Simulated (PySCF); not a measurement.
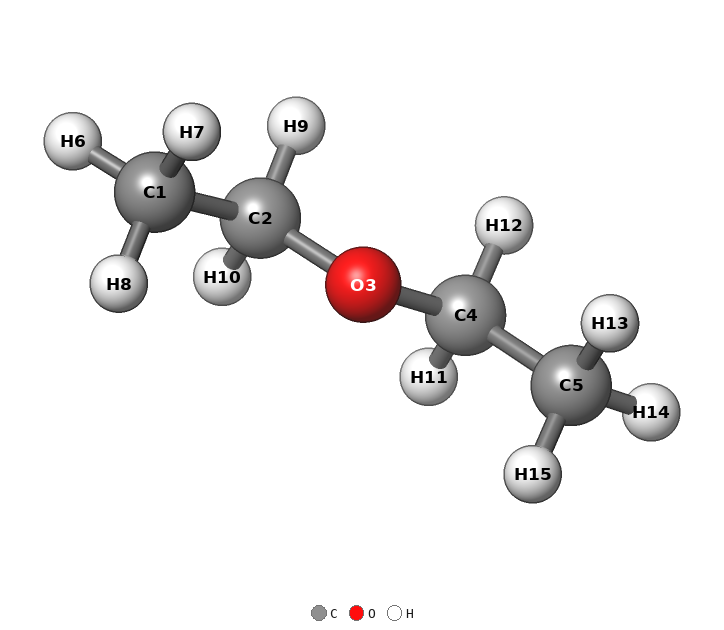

The geometry was computed by an optimisation with PBE0-D3(BJ)/def2-TZVP. No frequency run is at hand to confirm it as a minimum. Method: GIAO ωB97X-D/pcSseg-2 NMR shielding, non-relativistic, gas phase (PySCF 2.14.0), and the same with a continuum solvent (IEF-PCM, Bondi radii x 1.2, gas-phase geometry).

How do dipole (D), HOMO–LUMO gap (eV), σ(O3) (ppm), σ(H6) (ppm), σ(H10) (ppm) change in chloroform (ε = 4.7)?

| medium | dipole (D) | HOMO–LUMO gap (eV) | σ(O3) (ppm) | σ(H6) (ppm) | σ(H10) (ppm) |
| --- | --- | --- | --- | --- | --- |
| gas phase | 1.12 | 11.66 | 275.2 | 30.66 | 28.27 |
| chloroform | 1.47 | 11.78 | 277.4 | 30.53 | 28.16 |

Cost: of two timed runs behind this (wB97X-D/pcSseg-2 NMR shielding; inputs of 15 atoms), the shorter needed 3.1 min of wall time and the longer 3.7 min, on 2 threads of Intel Xeon at 2.5 GHz. The hosts were shared, so the times are rough.
